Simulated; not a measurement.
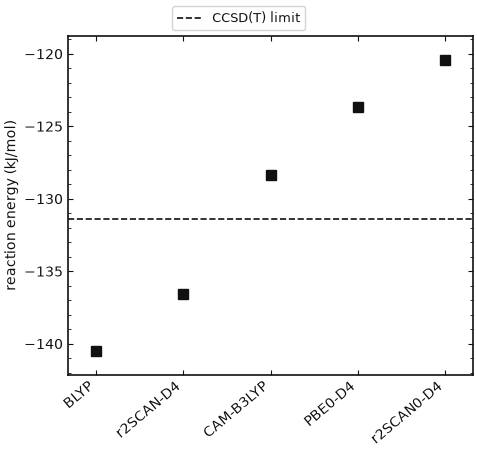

Electronic reaction energy of C₃H₈O (CCOC) + F ([F]) [doublet] → C₃H₇O ([CH2]COC) [doublet] + HF (F) (SMILES in brackets) at several levels (functionals in def2-TZVPP unless a basis is named), isolated molecules at PBE0-D4 triple-zeta geometries, minima by their frequencies, no zero-point or thermal terms. The line is frozen-core CCSD(T) at the basis limit (MP2 extrapolated from triple and quadruple zeta, plus CCSD(T) less MP2 in a smaller set). No dispersion term is added to BLYP and CAM-B3LYP. The limit lies 12.7 kJ/mol from CCSD(T)/def2-TZVPP, so the line itself is uncertain by a part of that.

What do zero-point energy and temperature add?

Answer. Zero-point change −15.9 kJ/mol; at 298.15 K and 1 bar the CCSD(T) limit plus thermal terms gives an enthalpy of reaction of −143.6 and a free energy of −152.3 kJ/mol (harmonic PBE0-D4 modes, ideal gas).

Give the values.

Answer.
```
        level  kJ/mol  less CCSD(T) limit
         BLYP  −140.5                −9.1
    r2SCAN-D4  −136.5                −5.1
    CAM-B3LYP  −128.4                 3.1
      PBE0-D4  −123.6                 7.8
   r2SCAN0-D4  −120.4                11.0
CCSD(T) limit  −131.4                 0.0
```

Caveats: one conformer of each flexible molecule.
